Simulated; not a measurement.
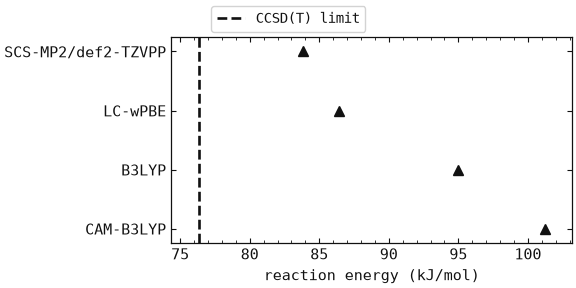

Electronic reaction energy of SiCl₃F (F[Si](Cl)(Cl)Cl) + H₂Se ([SeH2]) → SiHSeCl₃ (Cl[Si](Cl)(Cl)[SeH]) + HF (F) (SMILES in brackets) at several levels (functionals in def2-TZVPP unless a basis is named), isolated molecules at PBE0-D4 triple-zeta geometries, minima by their frequencies, no zero-point or thermal terms. The line is frozen-core CCSD(T) at the basis limit (MP2 extrapolated from triple and quadruple zeta, plus CCSD(T) less MP2 in a smaller set). The distance of SCS-MP2/def2-TZVPP to the limit includes basis error. The limit lies 8.1 kJ/mol from CCSD(T)/def2-TZVPP, so the line itself is uncertain by a part of that.

### What range do the values span, the line included?

From 76.3 kJ/mol (CCSD(T) limit) to 101.2 kJ/mol (CAM-B3LYP).

### Give the values.

```csv
level,kJ/mol,less CCSD(T) limit
SCS-MP2/def2-TZVPP,83.8,7.5
LC-wPBE,86.4,10.1
B3LYP,95.0,18.6
CAM-B3LYP,101.2,24.9
CCSD(T) limit,76.3,0.0
```

Caveats: no scalar relativity up to krypton; outer-core shells are correlated without core-valence functions, which makes the correlated values less sure.
